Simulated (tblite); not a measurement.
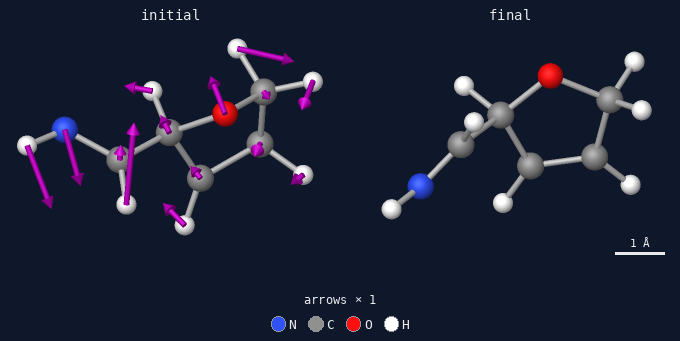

The structure of C5H7NO (charge +1, multiplicity 2) before (left) and after (right) a relaxation, at one scale. The purple arrows give the displacements, at their true length.

The picture is a ball-and-stick view, seen at a tilt.

Computed with tblite, GFN2-xTB geometry optimisation, gas phase. 

**Summarise the run.**

The largest move after the best rigid fit is that of an H atom, 1.79 Å. Largest moves by element: H 1.79 Å, N 1.24 Å, O 0.98 Å, C 0.47 Å. Near-neighbour distances that change, for instance: C–C 1.505 → 1.342 Å, C–C 1.446 → 1.565 Å, C–N 1.304 → 1.225 Å, C–C 1.530 → 1.479 Å. Bond angles that change, for instance: C–C–H 112.7° → 127.9°, C–C–H 111.0° → 123.3°, C–C–H 113.6° → 101.8°. Among other motions, torsion angles change about C–C by about 80°. The energy falls by 65.6 kcal/mol in 114 geometry steps. The run took 0.48 s on 1 thread of Arm Neoverse V2, with other jobs on the host.
